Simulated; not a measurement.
Nudged elastic band, with input and output: CH9NO2Si (part 2 of 2)

Continued. System: CH9NO2Si. Method: RKS PBE-D4/6-31G. One setting was made poor on purpose. It belongs to a series of runs on one base structure; here: band between the two ends.

Geometry of the input (Å):
```
Si -0.9995  0.0207  -0.3744
O  0.7377  0.3099  -0.0876
C  1.5439  -0.7335  0.5440
H  -1.7302  -0.1151  0.9402
H  -1.3740  1.1828  -1.2482
N  -1.3021  -1.4905  -1.2299
H  0.5657  1.8378  0.7429
O  0.0129  2.5847  1.1250
H  2.5834  -0.3749  0.5556
H  1.2146  -0.9262  1.5833
H  1.4879  -1.6735  -0.0338
H  -1.6019  -2.3366  -0.7549
H  -1.1484  -1.6029  -2.2278
H  0.0100  3.3172  0.4656
```

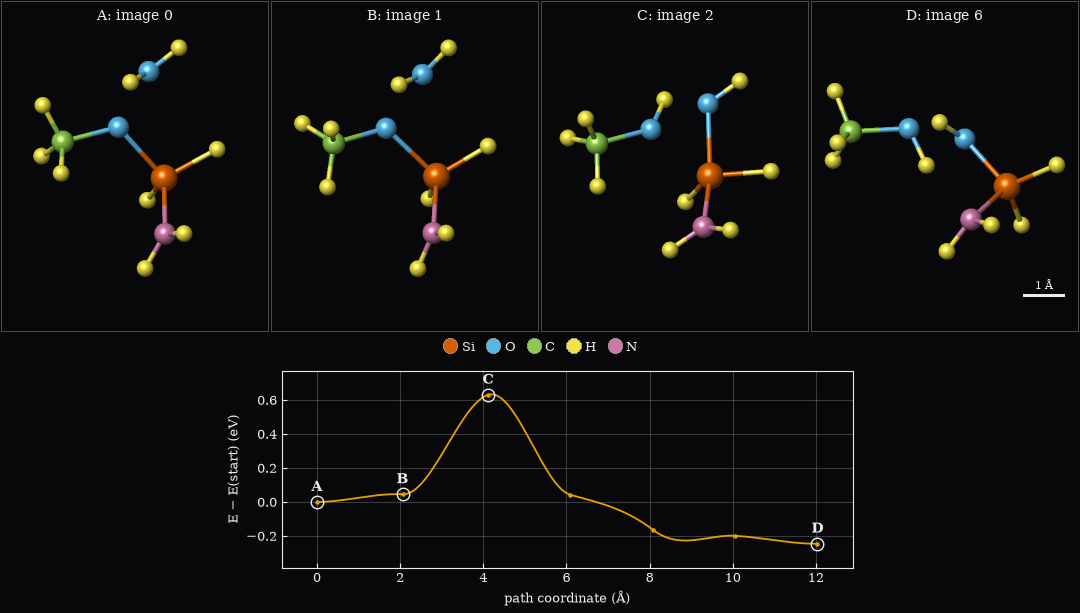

Fig. 1: Images of the last band (counted from 0; ball-and-stick, seen at a tilt) above the energy along the path; the line is a cubic interpolation that uses the forces. The highest image is number 2, 0.631 eV above the start and 0.876 eV above the end (the climbing image); the end lies 0.245 eV below the start. The path is 12.04 Å long. The band converged in 19 iterations.

```
Total energy: -14630.53479992 eV, -537.6622369645 hartree
Atom 0 at    -1.097407     0.489709    -0.124968 Å, force    -0.007996    -0.042741    -0.015436 eV/Å
Atom 1 at     0.913880     0.249099     0.062786 Å, force    -0.194206    -0.052173    -0.005936 eV/Å
Atom 2 at     1.676077    -0.871592     0.583838 Å, force    -0.040448     0.181985    -0.043521 eV/Å
Atom 3 at    -1.649587     0.269570     1.261396 Å, force     0.021914     0.019332     0.000349 eV/Å
Atom 4 at    -1.892354     1.250523    -1.185635 Å, force     0.028563     0.025304     0.025057 eV/Å
Atom 5 at    -1.335640    -1.106185    -0.898389 Å, force     0.018703    -0.027590     0.031949 eV/Å
Atom 6 at     0.891001     1.315044     0.390818 Å, force     0.072082     0.008010     0.000771 eV/Å
Atom 7 at    -0.185123     2.147707     0.379571 Å, force     0.050573     0.049550     0.009021 eV/Å
Atom 8 at     1.880657    -0.741910     1.660734 Å, force     0.005579    -0.047635     0.007282 eV/Å
Atom 9 at     1.077285    -1.782003     0.423479 Å, force     0.029864    -0.017745    -0.022964 eV/Å
Atom 10 at     2.620381    -0.953517     0.022104 Å, force     0.031038    -0.035611     0.048680 eV/Å
Atom 11 at    -1.154627    -1.998080    -0.442831 Å, force    -0.008825    -0.014174    -0.021670 eV/Å
Atom 12 at    -1.493706    -1.181713    -1.899885 Å, force     0.001496    -0.021428    -0.018718 eV/Å
Atom 13 at    -0.250837     2.913343    -0.233019 Å, force    -0.008337    -0.025085     0.005137 eV/Å
Dipole moment:     0.411412    -0.254446    -0.162046 e Å
this run last wrote the band of iteration 19 to [file]
```

**The last band as extended XYZ (Å, eV, eV/Å)**
```
14
Properties=species:S:1:pos:R:3:forces:R:3 image=0 energy=-14631.16548
Si   -0.9995    0.0207   -0.3744    0.0043  -0.0026  -0.0015
O     0.7377    0.3099   -0.0876   -0.0091  -0.0027   0.0038
C     1.5439   -0.7335    0.5440    0.0029   0.0037   0.0004
H    -1.7302   -0.1151    0.9402   -0.0005  -0.0004  -0.0018
H    -1.3740    1.1828   -1.2482    0.0024   0.0019   0.0012
N    -1.3021   -1.4905   -1.2299   -0.0023  -0.0023  -0.0003
H     0.5657    1.8378    0.7429    0.0045   0.0002  -0.0027
O     0.0129    2.5847    1.1250   -0.0048   0.0083  -0.0030
H     2.5834   -0.3749    0.5556    0.0004  -0.0001  -0.0022
H     1.2146   -0.9262    1.5833    0.0009   0.0013   0.0000
H     1.4879   -1.6735   -0.0338   -0.0001  -0.0016   0.0002
H    -1.6019   -2.3366   -0.7549   -0.0010   0.0011  -0.0005
H    -1.1484   -1.6029   -2.2278    0.0008   0.0011   0.0011
H     0.0100    3.3172    0.4656    0.0017  -0.0078   0.0053
14
Properties=species:S:1:pos:R:3:forces:R:3 image=1 energy=-14631.12013
Si   -1.0279    0.0822   -0.3064   -0.0073   0.0448   0.0206
O     0.7087    0.3110    0.0158    0.0376   0.0035  -0.0223
C     1.5974   -0.7806    0.4061   -0.0403   0.0301  -0.0122
H    -1.8424    0.1478    0.9610   -0.0034   0.0041   0.0055
H    -1.3280    1.1312   -1.3421   -0.0012   0.0032   0.0118
N    -1.3597   -1.5234   -0.9538   -0.0190  -0.0769  -0.0045
H     0.5725    1.8699    0.7532   -0.0236  -0.0005   0.0228
O    -0.0064    2.6595    0.9881    0.0425  -0.0291  -0.0533
H     2.1494   -0.4717    1.3083    0.0025  -0.0198   0.0128
H     1.0408   -1.7122    0.6139    0.0139  -0.0086  -0.0008
H     2.3131   -0.9735   -0.4115    0.0017   0.0068   0.0161
H    -1.7716   -2.2610   -0.3897    0.0065   0.0211   0.0115
H    -1.1510   -1.8002   -1.9083    0.0101   0.0114  -0.0250
H     0.1051    3.3209    0.2653   -0.0202   0.0100   0.0169
14
Properties=species:S:1:pos:R:3:forces:R:3 image=2 energy=-14630.53477
Si   -1.0974    0.4897   -0.1250   -0.0080  -0.0427  -0.0154
O     0.9139    0.2491    0.0628   -0.1942  -0.0522  -0.0059
C     1.6761   -0.8716    0.5838   -0.0404   0.1820  -0.0435
H    -1.6496    0.2696    1.2614    0.0219   0.0193   0.0003
H    -1.8924    1.2505   -1.1856    0.0286   0.0253   0.0251
N    -1.3356   -1.1062   -0.8984    0.0187  -0.0276   0.0319
H     0.8910    1.3150    0.3908    0.0721   0.0080   0.0008
O    -0.1851    2.1477    0.3796    0.0506   0.0495   0.0090
H     1.8807   -0.7419    1.6607    0.0056  -0.0476   0.0073
H     1.0773   -1.7820    0.4235    0.0299  -0.0177  -0.0230
H     2.6204   -0.9535    0.0221    0.0310  -0.0356   0.0487
H    -1.1546   -1.9981   -0.4428   -0.0088  -0.0142  -0.0217
H    -1.4937   -1.1817   -1.8999    0.0015  -0.0214  -0.0187
H    -0.2508    2.9133   -0.2330   -0.0083  -0.0251   0.0051
14
Properties=species:S:1:pos:R:3:forces:R:3 image=3 energy=-14631.12309
Si   -1.7114    0.6563   -0.1105   -0.0341   0.0197  -0.0399
O     1.8705    0.3136   -0.1321    0.0200   0.0072   0.0260
C     1.9258   -0.8743    0.6833    0.0519   0.0009  -0.0366
H    -2.1552    0.2700    1.2707   -0.0308  -0.0037   0.0060
H    -2.6890    1.4277   -0.9687   -0.0579   0.0101   0.0254
N    -1.3607   -0.8336   -0.9682   -0.0192   0.0121   0.0284
H     1.1124    0.8994    0.1715    0.0278  -0.0034  -0.0192
O    -0.3770    1.7782    0.2253   -0.0043  -0.0202   0.0006
H     2.0851   -0.6663    1.7620    0.0103   0.0247   0.0210
H     1.0205   -1.5170    0.5975   -0.0248   0.0165  -0.0063
H     2.7807   -1.4607    0.3166    0.0450  -0.0693   0.0334
H    -0.9864   -1.6499   -0.4888    0.0080   0.0264  -0.0396
H    -1.2898   -0.8840   -1.9815    0.0203   0.0193   0.0187
H    -0.2254    2.5406   -0.3771   -0.0122  -0.0404  -0.0181
14
Properties=species:S:1:pos:R:3:forces:R:3 image=4 energy=-14631.32817
Si   -1.7565    0.7801   -0.1610    0.0557  -0.0250  -0.0001
O     1.4656    0.3760   -0.0040   -0.0549   0.0847  -0.0179
C     1.9064   -0.7280    0.8372   -0.0145  -0.0530   0.0345
H    -2.2298    0.1604    1.1420   -0.0076  -0.0221  -0.0087
H    -2.8808    1.3502   -0.9873   -0.0269  -0.0004   0.0350
N    -0.9847   -0.6142   -1.0333    0.0058   0.1264  -0.0181
H     0.7603    0.0244   -0.6374   -0.0397  -0.2016  -0.0871
O    -0.6376    2.0812    0.0469   -0.1884   0.0826  -0.1190
H     2.2684   -0.3101    1.7877    0.0224   0.0393  -0.0141
H     1.0791   -1.4343    1.0573    0.0381   0.0302   0.0393
H     2.7299   -1.2941    0.3613   -0.0036   0.0222   0.0034
H    -0.9730   -1.5353   -0.5928   -0.0215   0.0362   0.0111
H    -1.0524   -0.6702   -2.0502    0.0485   0.0124  -0.0040
H     0.3052    1.8138    0.2334    0.1865  -0.1321   0.1457
14
Properties=species:S:1:pos:R:3:forces:R:3 image=5 energy=-14631.36407
Si   -1.8350    0.8177   -0.2086    0.0000  -0.0081  -0.0031
O     1.3788    0.2737   -0.2199   -0.0065  -0.0008   0.0024
C     2.0878   -0.5412    0.7636    0.0133  -0.0062  -0.0106
H    -2.9806    0.4496    0.7052   -0.0061   0.0042  -0.0058
H    -2.3217    1.5689   -1.4347    0.0064   0.0037  -0.0027
N    -1.0730   -0.6945   -0.9134   -0.0122   0.0060   0.0048
H     0.5812   -0.2462   -0.6113    0.0030  -0.0002   0.0010
O    -0.6437    1.6366    0.7285    0.0116  -0.0059   0.0009
H     1.9780   -0.1025    1.7707   -0.0050   0.0061  -0.0035
H     1.6996   -1.5768    0.7896    0.0080  -0.0013   0.0027
H     3.1593   -0.5749    0.5063   -0.0010   0.0059   0.0018
H    -1.1972   -1.5776   -0.4122   -0.0038   0.0010  -0.0003
H    -1.1461   -0.8243   -1.9253    0.0008  -0.0025   0.0028
H     0.3127    1.3915    0.4615   -0.0087  -0.0020   0.0096
14
Properties=species:S:1:pos:R:3:forces:R:3 image=6 energy=-14631.41053
Si   -1.8554    0.8926   -0.3123    0.0050   0.0034  -0.0007
O     1.2836    0.2052   -0.1384    0.0118  -0.0168   0.0106
C     2.2182   -0.5458    0.6861   -0.0141   0.0120  -0.0105
H    -3.1703    0.8207    0.4284    0.0126   0.0005  -0.0066
H    -2.0211    1.5354   -1.6797    0.0000  -0.0047   0.0141
N    -1.2118   -0.7667   -0.7375   -0.0058   0.0049   0.0049
H     0.4865   -0.3721   -0.4330    0.0009   0.0049  -0.0035
O    -0.7254    1.6432    0.7525   -0.0081  -0.0073  -0.0085
H     1.7398   -0.9643    1.5942    0.0031   0.0007  -0.0012
H     2.6867   -1.3705    0.1165   -0.0009   0.0005   0.0015
H     3.0070    0.1545    0.9967   -0.0007  -0.0012   0.0014
H    -1.4190   -1.5476   -0.1102    0.0002   0.0021  -0.0043
H    -1.2544   -1.0480   -1.7199    0.0012  -0.0004   0.0039
H     0.2354    1.3635    0.5569   -0.0052   0.0016  -0.0009
```

**Summary**

- outcome: converged
- highest image above the start: 0.631 eV
- highest image above the end: 0.876 eV
- hardware: 1 thread of Intel Xeon (Sapphire Rapids), 64 GiB of memory available, shared host
- wall time: 4.5 min
- peak memory: 0.14 GiB

A deliberately poor setting: loose force. Whether the highest image is a saddle point, and of what order, was not checked.
